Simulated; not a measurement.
**Run report: AlH4SF, molecular dynamics (part 1 of 5)**

System: AlH4SF.
Method: RKS B3LYP/def2-SVP.

It belongs to a series of runs on one base structure; here: dynamics from the highest image of the converged band. Figures and captions count atoms from 1; the log counts them from 0 in places.

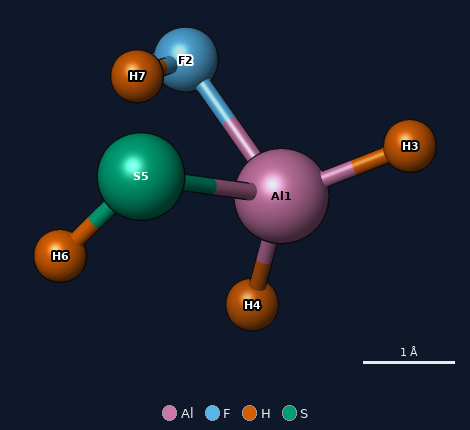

Fig. 1: The structure as given in the input (ball-and-stick view, seen at a tilt; atoms are numbered from 1 in the order of the input). Sticks mark near contacts. Bond lengths as drawn: Al–F 1.93 Å, Al–H 1.58 Å, Al–S 2.36 Å, F–H 1.08 Å and H–S 1.35 Å.

The input:
```yaml
crystal:
  periodic: [false, false, false]
  atoms:
    - { symbol: Al, position_ang: [0.107857, -0.334057, -0.130132] }
    - { symbol: F, position_ang: [-0.078979, -0.155832, 1.784603] }
    - { symbol: H, position_ang: [1.509456, 0.270511, -0.518315] }
    - { symbol: H, position_ang: [-1.29191, 0.006264, -0.77212] }
    - { symbol: S, position_ang: [0.280068, -2.571409, 0.59214] }
    - { symbol: H, position_ang: [-1.03737, -2.850875, 0.448242] }
    - { symbol: H, position_ang: [0.020276, -1.228602, 1.769282] }
basis:
  gaussian: { orbitals: def2-SVP }
hamiltonian:
  xc: b3lyp
md:
  timestep: 0.5
  n_steps: 200
  ensemble: nve
  temperature: 100.0
  initial_velocities: maxwell_boltzmann
  seed: 11711
```

Run on 2 threads of Arm Neoverse V1, 24 GiB of memory available, shared host.

Launch command:
```bash
dft run input.yaml --threads 2 --pin off --max-ram 3072MiB --backend cpu --events-out ev --progress --plain --runs-dir out
```

Output:
```
Engine: dft, aarch64-unknown-linux-gnu
Functional definition: B3LYP
  parameter a0 = 0.2
  parameter ax = 0.72
  parameter ac = 0.81
  exchange = (1 - a0 - ax)*slater_x + ax*b88_x + a0*exact_x
  correlation = (1 - ac)*vwn_rpa_c + ac*lyp_c
707 factors; integrals over basis functions are off by at most 3.8e-4 eV
mean field evaluation 1: about -20207.7777 eV, gradient 2.7e1 eV
mean field evaluation 2: about -20207.1079 eV, gradient 3.7e1 eV
mean field evaluation 4: about -20209.1578 eV, gradient 1.2e0 eV
mean field evaluation 8: about -20209.1695 eV, gradient 8.7e-3 eV
mean field -20209.16953025 eV, -742.6732819694 hartree, gradient 7.5e-6 eV, S^2 0.000000; 0 other end points of the search recorded, 0 dependent functions left out
the calculation of the forces begins
reference -20209.16976173 eV, -742.6732904764 hartree; 21, 21 occupied and 49, 49 virtual orbitals, 707 factors
md step     0: t =     0.00 fs  T =   100.0 K  F+E_penalty+E_count = -20209.16953025 eV  E_kin = 0.064630 eV  conserved = -20209.10490025 eV  (24 SCF iters)
these checks for a lower state are left out or cut short: starts, cluster_reference, orbital_swaps, neighbouring_geometries, increment
707 factors; integrals over basis functions are off by at most 3.8e-4 eV
mean field evaluation 16: about -20209.1680 eV, gradient 4.0e-1 eV
mean field -20209.16845221 eV, -742.6732423523 hartree, gradient 1.3e-5 eV, S^2 0.000000; 0 other end points of the search recorded, 0 dependent functions left out
the calculation of the forces begins
reference -20209.16868367 eV, -742.6732508584 hartree; 21, 21 occupied and 49, 49 virtual orbitals, 707 factors
md step     1: t =     0.50 fs  T =    98.3 K  F+E_penalty+E_count = -20209.16845221 eV  E_kin = 0.063563 eV  conserved = -20209.10488970 eV  (23 SCF iters)
[... from here on the SCF iterations and repeated set-up lines of each step are left out, up to the last step ...]
md step     2: t =     1.00 fs  T =    94.2 K  F+E_penalty+E_count = -20209.16576048 eV  E_kin = 0.060894 eV  conserved = -20209.10486642 eV  (23 SCF iters)
md step     3: t =     1.50 fs  T =    88.2 K  F+E_penalty+E_count = -20209.16181496 eV  E_kin = 0.056980 eV  conserved = -20209.10483457 eV  (23 SCF iters)
md step     4: t =     2.00 fs  T =    80.9 K  F+E_penalty+E_count = -20209.15711304 eV  E_kin = 0.052314 eV  conserved = -20209.10479943 eV  (23 SCF iters)
md step     5: t =     2.50 fs  T =    73.4 K  F+E_penalty+E_count = -20209.15220582 eV  E_kin = 0.047439 eV  conserved = -20209.10476683 eV  (23 SCF iters)
md step     6: t =     3.00 fs  T =    66.3 K  F+E_penalty+E_count = -20209.14760990 eV  E_kin = 0.042869 eV  conserved = -20209.10474103 eV  (23 SCF iters)
md step     7: t =     3.50 fs  T =    60.4 K  F+E_penalty+E_count = -20209.14373506 eV  E_kin = 0.039010 eV  conserved = -20209.10472501 eV  (22 SCF iters)
md step     8: t =     4.00 fs  T =    55.9 K  F+E_penalty+E_count = -20209.14083712 eV  E_kin = 0.036118 eV  conserved = -20209.10471946 eV  (22 SCF iters)
md step     9: t =     4.50 fs  T =    53.0 K  F+E_penalty+E_count = -20209.13900446 eV  E_kin = 0.034281 eV  conserved = -20209.10472363 eV  (22 SCF iters)
md step    10: t =     5.00 fs  T =    51.7 K  F+E_penalty+E_count = -20209.13817310 eV  E_kin = 0.033438 eV  conserved = -20209.10473500 eV  (22 SCF iters)
md step    11: t =     5.50 fs  T =    51.7 K  F+E_penalty+E_count = -20209.13816397 eV  E_kin = 0.033413 eV  conserved = -20209.10475069 eV  (22 SCF iters)
md step    12: t =     6.00 fs  T =    52.5 K  F+E_penalty+E_count = -20209.13872799 eV  E_kin = 0.033960 eV  conserved = -20209.10476804 eV  (22 SCF iters)
md step    13: t =     6.50 fs  T =    53.9 K  F+E_penalty+E_count = -20209.13958887 eV  E_kin = 0.034804 eV  conserved = -20209.10478498 eV  (22 SCF iters)
md step    14: t =     7.00 fs  T =    55.2 K  F+E_penalty+E_count = -20209.14047730 eV  E_kin = 0.035677 eV  conserved = -20209.10480017 eV  (21 SCF iters)
md step    15: t =     7.50 fs  T =    56.2 K  F+E_penalty+E_count = -20209.14115399 eV  E_kin = 0.036342 eV  conserved = -20209.10481242 eV  (22 SCF iters)
md step    16: t =     8.00 fs  T =    56.6 K  F+E_penalty+E_count = -20209.14142612 eV  E_kin = 0.036605 eV  conserved = -20209.10482144 eV  (22 SCF iters)
md step    17: t =     8.50 fs  T =    56.2 K  F+E_penalty+E_count = -20209.14115696 eV  E_kin = 0.036330 eV  conserved = -20209.10482648 eV  (22 SCF iters)
md step    18: t =     9.00 fs  T =    54.8 K  F+E_penalty+E_count = -20209.14027586 eV  E_kin = 0.035449 eV  conserved = -20209.10482695 eV  (22 SCF iters)
md step    19: t =     9.50 fs  T =    52.6 K  F+E_penalty+E_count = -20209.13878639 eV  E_kin = 0.033964 eV  conserved = -20209.10482233 eV  (22 SCF iters)
md step    20: t =    10.00 fs  T =    49.5 K  F+E_penalty+E_count = -20209.13677255 eV  E_kin = 0.031960 eV  conserved = -20209.10481291 eV  (22 SCF iters)
md step    21: t =    10.50 fs  T =    45.8 K  F+E_penalty+E_count = -20209.13439666 eV  E_kin = 0.029598 eV  conserved = -20209.10479885 eV  (25 SCF iters)
md step    22: t =    11.00 fs  T =    41.9 K  F+E_penalty+E_count = -20209.13188979 eV  E_kin = 0.027108 eV  conserved = -20209.10478185 eV  (22 SCF iters)
md step    23: t =    11.50 fs  T =    38.3 K  F+E_penalty+E_count = -20209.12952723 eV  E_kin = 0.024763 eV  conserved = -20209.10476411 eV  (22 SCF iters)
md step    24: t =    12.00 fs  T =    35.3 K  F+E_penalty+E_count = -20209.12759389 eV  E_kin = 0.022846 eV  conserved = -20209.10474827 eV  (21 SCF iters)
md step    25: t =    12.50 fs  T =    33.4 K  F+E_penalty+E_count = -20209.12634288 eV  E_kin = 0.021606 eV  conserved = -20209.10473698 eV  (21 SCF iters)
md step    26: t =    13.00 fs  T =    32.8 K  F+E_penalty+E_count = -20209.12595461 eV  E_kin = 0.021222 eV  conserved = -20209.10473230 eV  (21 SCF iters)
md step    27: t =    13.50 fs  T =    33.7 K  F+E_penalty+E_count = -20209.12650433 eV  E_kin = 0.021769 eV  conserved = -20209.10473538 eV  (23 SCF iters)
md step    28: t =    14.00 fs  T =    35.9 K  F+E_penalty+E_count = -20209.12794383 eV  E_kin = 0.023198 eV  conserved = -20209.10474626 eV  (23 SCF iters)
md step    29: t =    14.50 fs  T =    39.2 K  F+E_penalty+E_count = -20209.13010023 eV  E_kin = 0.025336 eV  conserved = -20209.10476389 eV  (22 SCF iters)
md step    30: t =    15.00 fs  T =    43.2 K  F+E_penalty+E_count = -20209.13269196 eV  E_kin = 0.027906 eV  conserved = -20209.10478641 eV  (23 SCF iters)
md step    31: t =    15.50 fs  T =    47.3 K  F+E_penalty+E_count = -20209.13535914 eV  E_kin = 0.030548 eV  conserved = -20209.10481088 eV  (23 SCF iters)
md step    32: t =    16.00 fs  T =    50.9 K  F+E_penalty+E_count = -20209.13770658 eV  E_kin = 0.032873 eV  conserved = -20209.10483389 eV  (23 SCF iters)
md step    33: t =    16.50 fs  T =    53.4 K  F+E_penalty+E_count = -20209.13935495 eV  E_kin = 0.034502 eV  conserved = -20209.10485274 eV  (23 SCF iters)
md step    34: t =    17.00 fs  T =    54.4 K  F+E_penalty+E_count = -20209.13999205 eV  E_kin = 0.035128 eV  conserved = -20209.10486452 eV  (23 SCF iters)
md step    35: t =    17.50 fs  T =    53.5 K  F+E_penalty+E_count = -20209.13942047 eV  E_kin = 0.034554 eV  conserved = -20209.10486681 eV  (23 SCF iters)
md step    36: t =    18.00 fs  T =    50.6 K  F+E_penalty+E_count = -20209.13759281 eV  E_kin = 0.032734 eV  conserved = -20209.10485883 eV  (23 SCF iters)
md step    37: t =    18.50 fs  T =    46.1 K  F+E_penalty+E_count = -20209.13462551 eV  E_kin = 0.029784 eV  conserved = -20209.10484116 eV  (22 SCF iters)
md step    38: t =    19.00 fs  T =    40.2 K  F+E_penalty+E_count = -20209.13078982 eV  E_kin = 0.025974 eV  conserved = -20209.10481603 eV  (23 SCF iters)
md step    39: t =    19.50 fs  T =    33.6 K  F+E_penalty+E_count = -20209.12647867 eV  E_kin = 0.021692 eV  conserved = -20209.10478660 eV  (23 SCF iters)
md step    40: t =    20.00 fs  T =    26.9 K  F+E_penalty+E_count = -20209.12215597 eV  E_kin = 0.017399 eV  conserved = -20209.10475670 eV  (23 SCF iters)
md step    41: t =    20.50 fs  T =    21.0 K  F+E_penalty+E_count = -20209.11829491 eV  E_kin = 0.013565 eV  conserved = -20209.10473027 eV  (23 SCF iters)
md step    42: t =    21.00 fs  T =    16.4 K  F+E_penalty+E_count = -20209.11531491 eV  E_kin = 0.010604 eV  conserved = -20209.10471080 eV  (23 SCF iters)
md step    43: t =    21.50 fs  T =    13.7 K  F+E_penalty+E_count = -20209.11352555 eV  E_kin = 0.008825 eV  conserved = -20209.10470086 eV  (22 SCF iters)
md step    44: t =    22.00 fs  T =    13.0 K  F+E_penalty+E_count = -20209.11308501 eV  E_kin = 0.008383 eV  conserved = -20209.10470182 eV  (25 SCF iters)
md step    45: t =    22.50 fs  T =    14.3 K  F+E_penalty+E_count = -20209.11397810 eV  E_kin = 0.009264 eV  conserved = -20209.10471362 eV  (23 SCF iters)
md step    46: t =    23.00 fs  T =    17.5 K  F+E_penalty+E_count = -20209.11601757 eV  E_kin = 0.011283 eV  conserved = -20209.10473484 eV  (22 SCF iters)
md step    47: t =    23.50 fs  T =    21.8 K  F+E_penalty+E_count = -20209.11886865 eV  E_kin = 0.014106 eV  conserved = -20209.10476239 eV  (22 SCF iters)
md step    48: t =    24.00 fs  T =    26.8 K  F+E_penalty+E_count = -20209.12209664 eV  E_kin = 0.017304 eV  conserved = -20209.10479238 eV  (22 SCF iters)
md step    49: t =    24.50 fs  T =    31.6 K  F+E_penalty+E_count = -20209.12523050 eV  E_kin = 0.020410 eV  conserved = -20209.10482026 eV  (22 SCF iters)
md step    50: t =    25.00 fs  T =    35.6 K  F+E_penalty+E_count = -20209.12783544 eV  E_kin = 0.022994 eV  conserved = -20209.10484160 eV  (22 SCF iters)
md step    51: t =    25.50 fs  T =    38.3 K  F+E_penalty+E_count = -20209.12958266 eV  E_kin = 0.024730 eV  conserved = -20209.10485288 eV  (22 SCF iters)
md step    52: t =    26.00 fs  T =    39.4 K  F+E_penalty+E_count = -20209.13030416 eV  E_kin = 0.025452 eV  conserved = -20209.10485220 eV  (21 SCF iters)
md step    53: t =    26.50 fs  T =    39.0 K  F+E_penalty+E_count = -20209.13002126 eV  E_kin = 0.025182 eV  conserved = -20209.10483972 eV  (23 SCF iters)
md step    54: t =    27.00 fs  T =    37.3 K  F+E_penalty+E_count = -20209.12894052 eV  E_kin = 0.024122 eV  conserved = -20209.10481810 eV  (23 SCF iters)
md step    55: t =    27.50 fs  T =    35.0 K  F+E_penalty+E_count = -20209.12741468 eV  E_kin = 0.022624 eV  conserved = -20209.10479111 eV  (23 SCF iters)
md step    56: t =    28.00 fs  T =    32.7 K  F+E_penalty+E_count = -20209.12587857 eV  E_kin = 0.021115 eV  conserved = -20209.10476361 eV  (23 SCF iters)
md step    57: t =    28.50 fs  T =    31.0 K  F+E_penalty+E_count = -20209.12477054 eV  E_kin = 0.020030 eV  conserved = -20209.10474067 eV  (23 SCF iters)
md step    58: t =    29.00 fs  T =    30.5 K  F+E_penalty+E_count = -20209.12445472 eV  E_kin = 0.019729 eV  conserved = -20209.10472599 eV  (23 SCF iters)
md step    59: t =    29.50 fs  T =    31.6 K  F+E_penalty+E_count = -20209.12516121 eV  E_kin = 0.020439 eV  conserved = -20209.10472207 eV  (23 SCF iters)
md step    60: t =    30.00 fs  T =    34.4 K  F+E_penalty+E_count = -20209.12695163 eV  E_kin = 0.022223 eV  conserved = -20209.10472905 eV  (23 SCF iters)
md step    61: t =    30.50 fs  T =    38.6 K  F+E_penalty+E_count = -20209.12971697 eV  E_kin = 0.024972 eV  conserved = -20209.10474493 eV  (23 SCF iters)
md step    62: t =    31.00 fs  T =    44.0 K  F+E_penalty+E_count = -20209.13320533 eV  E_kin = 0.028439 eV  conserved = -20209.10476676 eV  (23 SCF iters)
md step    63: t =    31.50 fs  T =    49.9 K  F+E_penalty+E_count = -20209.13707012 eV  E_kin = 0.032279 eV  conserved = -20209.10479074 eV  (23 SCF iters)
md step    64: t =    32.00 fs  T =    55.9 K  F+E_penalty+E_count = -20209.14092953 eV  E_kin = 0.036116 eV  conserved = -20209.10481309 eV  (23 SCF iters)
md step    65: t =    32.50 fs  T =    61.3 K  F+E_penalty+E_count = -20209.14442493 eV  E_kin = 0.039594 eV  conserved = -20209.10483089 eV  (23 SCF iters)
md step    66: t =    33.00 fs  T =    65.6 K  F+E_penalty+E_count = -20209.14726720 eV  E_kin = 0.042425 eV  conserved = -20209.10484210 eV  (23 SCF iters)
md step    67: t =    33.50 fs  T =    68.7 K  F+E_penalty+E_count = -20209.14926644 eV  E_kin = 0.044420 eV  conserved = -20209.10484672 eV  (25 SCF iters)
md step    68: t =    34.00 fs  T =    70.4 K  F+E_penalty+E_count = -20209.15033933 eV  E_kin = 0.045494 eV  conserved = -20209.10484492 eV  (23 SCF iters)
md step    69: t =    34.50 fs  T =    70.7 K  F+E_penalty+E_count = -20209.15050264 eV  E_kin = 0.045665 eV  conserved = -20209.10483805 eV  (23 SCF iters)
md step    70: t =    35.00 fs  T =    69.7 K  F+E_penalty+E_count = -20209.14985368 eV  E_kin = 0.045026 eV  conserved = -20209.10482771 eV  (23 SCF iters)
md step    71: t =    35.50 fs  T =    67.7 K  F+E_penalty+E_count = -20209.14854711 eV  E_kin = 0.043732 eV  conserved = -20209.10481517 eV  (23 SCF iters)
md step    72: t =    36.00 fs  T =    64.9 K  F+E_penalty+E_count = -20209.14677429 eV  E_kin = 0.041973 eV  conserved = -20209.10480157 eV  (23 SCF iters)
md step    73: t =    36.50 fs  T =    61.8 K  F+E_penalty+E_count = -20209.14474763 eV  E_kin = 0.039960 eV  conserved = -20209.10478738 eV  (23 SCF iters)
md step    74: t =    37.00 fs  T =    58.7 K  F+E_penalty+E_count = -20209.14269194 eV  E_kin = 0.037919 eV  conserved = -20209.10477287 eV  (23 SCF iters)
md step    75: t =    37.50 fs  T =    55.8 K  F+E_penalty+E_count = -20209.14083902 eV  E_kin = 0.036081 eV  conserved = -20209.10475839 eV  (22 SCF iters)
md step    76: t =    38.00 fs  T =    53.7 K  F+E_penalty+E_count = -20209.13942096 eV  E_kin = 0.034676 eV  conserved = -20209.10474489 eV  (22 SCF iters)
md step    77: t =    38.50 fs  T =    52.5 K  F+E_penalty+E_count = -20209.13865599 eV  E_kin = 0.033923 eV  conserved = -20209.10473346 eV  (22 SCF iters)
md step    78: t =    39.00 fs  T =    52.6 K  F+E_penalty+E_count = -20209.13872595 eV  E_kin = 0.034000 eV  conserved = -20209.10472635 eV  (22 SCF iters)
md step    79: t =    39.50 fs  T =    54.2 K  F+E_penalty+E_count = -20209.13974334 eV  E_kin = 0.035017 eV  conserved = -20209.10472584 eV  (22 SCF iters)
md step    80: t =    40.00 fs  T =    57.2 K  F+E_penalty+E_count = -20209.14171653 eV  E_kin = 0.036983 eV  conserved = -20209.10473369 eV  (22 SCF iters)
md step    81: t =    40.50 fs  T =    61.5 K  F+E_penalty+E_count = -20209.14452312 eV  E_kin = 0.039773 eV  conserved = -20209.10475019 eV  (22 SCF iters)
md step    82: t =    41.00 fs  T =    66.7 K  F+E_penalty+E_count = -20209.14790361 eV  E_kin = 0.043129 eV  conserved = -20209.10477414 eV  (22 SCF iters)
md step    83: t =    41.50 fs  T =    72.2 K  F+E_penalty+E_count = -20209.15148247 eV  E_kin = 0.046680 eV  conserved = -20209.10480221 eV  (22 SCF iters)
md step    84: t =    42.00 fs  T =    77.3 K  F+E_penalty+E_count = -20209.15481983 eV  E_kin = 0.049990 eV  conserved = -20209.10483009 eV  (22 SCF iters)
md step    85: t =    42.50 fs  T =    81.4 K  F+E_penalty+E_count = -20209.15748350 eV  E_kin = 0.052631 eV  conserved = -20209.10485249 eV  (23 SCF iters)
md step    86: t =    43.00 fs  T =    84.0 K  F+E_penalty+E_count = -20209.15913038 eV  E_kin = 0.054266 eV  conserved = -20209.10486483 eV  (23 SCF iters)
md step    87: t =    43.50 fs  T =    84.7 K  F+E_penalty+E_count = -20209.15957663 eV  E_kin = 0.054712 eV  conserved = -20209.10486423 eV  (23 SCF iters)
md step    88: t =    44.00 fs  T =    83.5 K  F+E_penalty+E_count = -20209.15884198 eV  E_kin = 0.053991 eV  conserved = -20209.10485061 eV  (23 SCF iters)
md step    89: t =    44.50 fs  T =    81.0 K  F+E_penalty+E_count = -20209.15715415 eV  E_kin = 0.052328 eV  conserved = -20209.10482568 eV  (23 SCF iters)
md step    90: t =    45.00 fs  T =    77.6 K  F+E_penalty+E_count = -20209.15491484 eV  E_kin = 0.050121 eV  conserved = -20209.10479416 eV  (24 SCF iters)
md step    91: t =    45.50 fs  T =    74.1 K  F+E_penalty+E_count = -20209.15262694 eV  E_kin = 0.047865 eV  conserved = -20209.10476213 eV  (23 SCF iters)
md step    92: t =    46.00 fs  T =    71.3 K  F+E_penalty+E_count = -20209.15079912 eV  E_kin = 0.046063 eV  conserved = -20209.10473597 eV  (23 SCF iters)
md step    93: t =    46.50 fs  T =    69.8 K  F+E_penalty+E_count = -20209.14984540 eV  E_kin = 0.045124 eV  conserved = -20209.10472110 eV  (22 SCF iters)
md step    94: t =    47.00 fs  T =    70.1 K  F+E_penalty+E_count = -20209.15000046 eV  E_kin = 0.045280 eV  conserved = -20209.10472077 eV  (23 SCF iters)
md step    95: t =    47.50 fs  T =    72.0 K  F+E_penalty+E_count = -20209.15126939 eV  E_kin = 0.046534 eV  conserved = -20209.10473523 eV  (23 SCF iters)
md step    96: t =    48.00 fs  T =    75.3 K  F+E_penalty+E_count = -20209.15342349 eV  E_kin = 0.048662 eV  conserved = -20209.10476169 eV  (23 SCF iters)
md step    97: t =    48.50 fs  T =    79.3 K  F+E_penalty+E_count = -20209.15604401 eV  E_kin = 0.051249 eV  conserved = -20209.10479494 eV  (22 SCF iters)
md step    98: t =    49.00 fs  T =    83.2 K  F+E_penalty+E_count = -20209.15860417 eV  E_kin = 0.053776 eV  conserved = -20209.10482837 eV  (23 SCF iters)
md step    99: t =    49.50 fs  T =    86.2 K  F+E_penalty+E_count = -20209.16057264 eV  E_kin = 0.055717 eV  conserved = -20209.10485544 eV  (23 SCF iters)
md step   100: t =    50.00 fs  T =    87.6 K  F+E_penalty+E_count = -20209.16151576 eV  E_kin = 0.056645 eV  conserved = -20209.10487086 eV  (23 SCF iters)
md step   101: t =    50.50 fs  T =    87.1 K  F+E_penalty+E_count = -20209.16117934 eV  E_kin = 0.056306 eV  conserved = -20209.10487285 eV  (23 SCF iters)
md step   102: t =    51.00 fs  T =    84.6 K  F+E_penalty+E_count = -20209.15952842 eV  E_kin = 0.054668 eV  conserved = -20209.10486034 eV  (23 SCF iters)
md step   103: t =    51.50 fs  T =    80.3 K  F+E_penalty+E_count = -20209.15674999 eV  E_kin = 0.051913 eV  conserved = -20209.10483660 eV  (23 SCF iters)
md step   104: t =    52.00 fs  T =    74.9 K  F+E_penalty+E_count = -20209.15320819 eV  E_kin = 0.048402 eV  conserved = -20209.10480616 eV  (23 SCF iters)
md step   105: t =    52.50 fs  T =    69.0 K  F+E_penalty+E_count = -20209.14937398 eV  E_kin = 0.044599 eV  conserved = -20209.10477459 eV  (23 SCF iters)
md step   106: t =    53.00 fs  T =    63.4 K  F+E_penalty+E_count = -20209.14574189 eV  E_kin = 0.040996 eV  conserved = -20209.10474632 eV  (23 SCF iters)
md step   107: t =    53.50 fs  T =    58.8 K  F+E_penalty+E_count = -20209.14275691 eV  E_kin = 0.038032 eV  conserved = -20209.10472452 eV  (23 SCF iters)
md step   108: t =    54.00 fs  T =    55.8 K  F+E_penalty+E_count = -20209.14076329 eV  E_kin = 0.036053 eV  conserved = -20209.10471035 eV  (23 SCF iters)
md step   109: t =    54.50 fs  T =    54.6 K  F+E_penalty+E_count = -20209.13998423 eV  E_kin = 0.035281 eV  conserved = -20209.10470365 eV  (23 SCF iters)
md step   110: t =    55.00 fs  T =    55.4 K  F+E_penalty+E_count = -20209.14052775 eV  E_kin = 0.035825 eV  conserved = -20209.10470254 eV  (23 SCF iters)
md step   111: t =    55.50 fs  T =    58.3 K  F+E_penalty+E_count = -20209.14241281 eV  E_kin = 0.037708 eV  conserved = -20209.10470500 eV  (24 SCF iters)
```
